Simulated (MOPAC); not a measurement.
# GeSiNH5F2 (SMILES F[SiH](F)[NH][GeH3]): PM3

What is the vertical ionisation energy of GeSiNH5F2 at PM3? 

Program for the calculation: MOPAC 23.2.5.

13 further runs of the same task are left out: 2 that didn't finish, 11 set aside as unsound or not needed.

**1. The system as given**

GeSiNH5F2: 10 atoms, total charge 0, spin state singlet. As SMILES, `F[SiH](F)[NH][GeH3]`. The shape was relaxed beforehand at PM3. This is one conformer, not always the lowest.

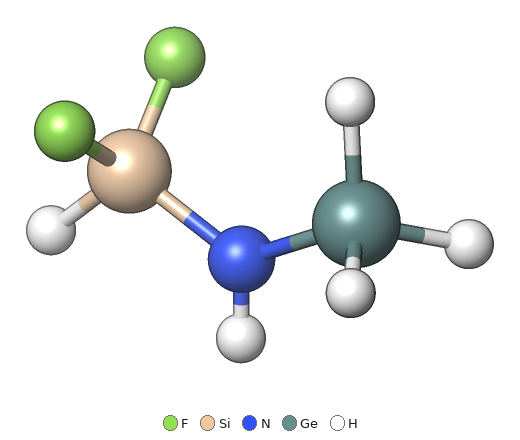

The structure, seen from a chosen angle (fluorine green, silicon light orange, nitrogen blue, germanium teal, hydrogen white).

**2. The harmonic vibrations at PM3**

The input, f2geh5nsi.mop:

```
SINGLET FORCE CHARGE=0 THERMO(298,398,100) PM3 AUX(PRECISION=6) THREADS=1
frequencies of F2GeH5NSi
F[SiH](F)[NH][GeH3]
F     -0.902532 1     0.560345 1     2.140495 1
Si    -0.718477 1     1.265800 1     0.719938 1
F      0.609664 1     2.131514 1     0.902517 1
N     -0.492753 1     0.071249 1    -0.549037 1
Ge     0.814437 1    -1.258755 1    -0.552012 1
H     -1.904677 1     2.147270 1     0.394926 1
H     -1.168079 1    -0.004630 1    -1.274842 1
H      1.586239 1    -1.241608 1    -1.851289 1
H      0.213170 1    -2.635868 1    -0.393862 1
H      1.792616 1    -1.042780 1     0.579264 1
```

On the command line:

```bash
$ mopac f2geh5nsi.mop
```

f2geh5nsi.out:

```text
MOPAC v23.2.5
PM3 CALCULATION RESULTS
[...]
           Empirical Formula: H5 N F2 Si Ge  =    10 atoms
      MOLECULAR POINT GROUP   :   C1
[...]
 DIPOLE           X         Y         Z       TOTAL
 POINT-CHG.     0.893    -1.084    -0.131     1.410
 HYBRID         0.091    -0.391     0.202     0.449
 SUM            0.983    -1.475     0.071     1.774
          GRADIENT NORM =   0.05026
[...]
          ZERO POINT ENERGY      31.387 KCAL/MOL
[...]
 FREQUENCY            31.99         Ge 5 -- H  9         +32.7% (952.0%)      0.0%
[...]
 FREQUENCY            48.62         N  4 -- Ge 5         +18.2% (275.2%)      0.0%
[...]
 FREQUENCY          1897.44         Ge 5 -- H 10         +63.4% ( 80.8%)     99.9%
[...]
 FREQUENCY          1972.53         Si 2 -- H  6         +98.8% ( 99.8%)    100.0%
[...]
 FREQUENCY          1983.92         Ge 5 -- H 10         +36.0% ( 57.9%)     99.6%
[...]
 FREQUENCY          3471.41         N  4 -- H  7         +98.9% (100.0%)    100.0%
[...]
   TEMP. (K)   PARTITION FUNCTION   H.O.F.    ENTHALPY  HEAT CAPACITY ENTROPY
                                   KCAL/MOL   CAL/MOLE    CAL/K/MOL  CAL/K/MOL
 298.00  VIB.     0.5235D+03                  3471.5369    21.4635    24.0904
         ROT.     0.3501D+06                   888.2803     2.9808    28.3493
         INT.     0.1833D+09                  4359.8172    24.4443    52.4397
         TRA.     0.1915D+28                  1480.4672     4.9680    41.0740
         TOT.                     -184.181    5840.2844    29.4123    93.5137
 298.00  VIB.     0.5235D+03                  3471.5369    21.4635    24.0904
         ROT.     0.3501D+06                   888.2803     2.9808    28.3493
[...]
           FORCE CONSTANT IN CARTESIAN COORDINATES (Millidynes/A)
    ATOM   CHEMICAL       X               Y               Z
   NUMBER   SYMBOL  FORCE CONSTANT  FORCE CONSTANT  FORCE CONSTANT
      1       F        5.726181        0.345348        0.365794
      2      Si        7.091294        7.122402        5.200780
      3       F        0.631004        5.468514        0.371508
      4       N        3.012515        6.311105        7.339953
      5      Ge        3.192344        3.351970        4.983439
      6       H        0.598278        0.754066        1.571904
      7       H        1.978810        4.715621        0.895461
      8       H        1.549559        0.224664        0.805879
      9       H        0.764303        1.176095        0.636264
     10       H        0.741215        1.622023        0.224030
[...]
 * JOB ENDED NORMALLY *
[...]
```

Wall time 0.2 s (1 thread of Arm Neoverse N1, shared host).

**3. The doublet cation: the energy at PM3**

Changes to f2geh5nsi.mop since step 2:

```diff
@@ -1,4 +1,4 @@
-SINGLET FORCE CHARGE=0 THERMO(298,398,100) PM3 AUX(PRECISION=6) THREADS=1
-frequencies of F2GeH5NSi
-F[SiH](F)[NH][GeH3]
+DISP UHF 1SCF CHARGE=1 PM3 AUX(PRECISION=6) T=10M THREADS=1
+F2GeH5NSi
+
 F     -0.902532 1     0.560345 1     2.140495 1
```

On the command line:

```bash
$ mopac f2geh5nsi.mop
```

f2geh5nsi.out:

```text
MOPAC v23.2.5
PM3 CALCULATION RESULTS
[...]
           Empirical Formula: H5 N F2 Si Ge  =    10 atoms
      MOLECULAR POINT GROUP   :   C1
[...]
     SCF FIELD WAS ACHIEVED
[...]
                              SUM =          6.23283 KCAL/MOL = FINAL HEAT OF FORMATION
          TOTAL ENERGY            =      -1275.96480 EV
          ELECTRONIC ENERGY       =      -3288.46534 EV
          CORE-CORE REPULSION     =       2012.50054 EV
          COSMO AREA              =        139.01 SQUARE ANGSTROMS
          COSMO VOLUME            =        135.33 CUBIC ANGSTROMS
          IONIZATION POTENTIAL    =         15.789817 EV
          ALPHA SOMO LUMO (EV)    =        -15.839 -6.137
          BETA  SOMO LUMO (EV)    =        -15.790 -7.407
          NO. OF ALPHA ELECTRONS  =         16
          NO. OF BETA  ELECTRONS  =         15
          MOLECULAR WEIGHT        =        157.7185         POINT GROUP:  C1
[...]
                             CARTESIAN COORDINATES
   1    F       -0.902532000     0.560345000     2.140495000
   2   Si       -0.718477000     1.265800000     0.719938000
   3    F        0.609664000     2.131514000     0.902517000
   4    N       -0.492753000     0.071249000    -0.549037000
   5   Ge        0.814437000    -1.258755000    -0.552012000
   6    H       -1.904677000     2.147270000     0.394926000
   7    H       -1.168079000    -0.004630000    -1.274842000
   8    H        1.586239000    -1.241608000    -1.851289000
   9    H        0.213170000    -2.635868000    -0.393862000
  10    H        1.792616000    -1.042780000     0.579264000
           Empirical Formula: H5 N F2 Si Ge  =    10 atoms
[...]
              NET ATOMIC CHARGES AND DIPOLE CONTRIBUTIONS
  ATOM NO.   TYPE          CHARGE      No. of ELECS.   s-Pop       p-Pop
    1          F          -0.267822        7.2678     1.60462     5.66320
    2         Si           1.124938        2.8751     0.86266     2.01240
    3          F          -0.268133        7.2681     1.60345     5.66468
    4          N           0.005281        4.9947     1.45420     3.54052
    5         Ge           0.514150        3.4858     0.70577     2.78008
    6          H          -0.141557        1.1416     1.14156
    7          H           0.117057        0.8829     0.88294
    8          H          -0.025436        1.0254     1.02544
    9          H          -0.023271        1.0233     1.02327
   10          H          -0.035208        1.0352     1.03521
 DIPOLE           X         Y         Z       TOTAL
 POINT-CHG.    -2.212    -0.376    -3.060     3.794
 HYBRID        -0.472    -0.182    -0.736     0.893
 SUM           -2.684    -0.558    -3.796     4.682
[...]
                    (S**2)  =    0.770089
[...]
 * JOB ENDED NORMALLY *
[...]
```

Run time: 0.04 s. Hardware: 1 thread of Arm Neoverse N1, shared host.

**4. Summary of results**

Level: PM3.

| quantity | value |
| --- | --- |
| run 2, PM3: heat of formation | -184.2 kcal/mol |
| run 2, PM3: lowest harmonic wavenumber | 32 cm⁻¹ |
| run 2, PM3: highest harmonic wavenumber | 3471 cm⁻¹ |
| run 2, PM3: zero-point energy | 131.3 kJ/mol |
| doublet cation: total energy | -46.89084 Eh |
| doublet cation: HOMO energy (over α and β) | -15.79 eV |
| doublet cation: LUMO energy (over α and β) | -7.41 eV |
| doublet cation: heat of formation | 6.2 kcal/mol |
| doublet cation: ⟨S²⟩ | 0.770 |
| vertical ionisation energy (to the doublet cation) | 8.257 eV |

What this shows: The vertical ionisation energy comes to 8.26 eV (190 kcal/mol). All 24 modes (run 2, PM3) are real, so the shape is a minimum at this level.
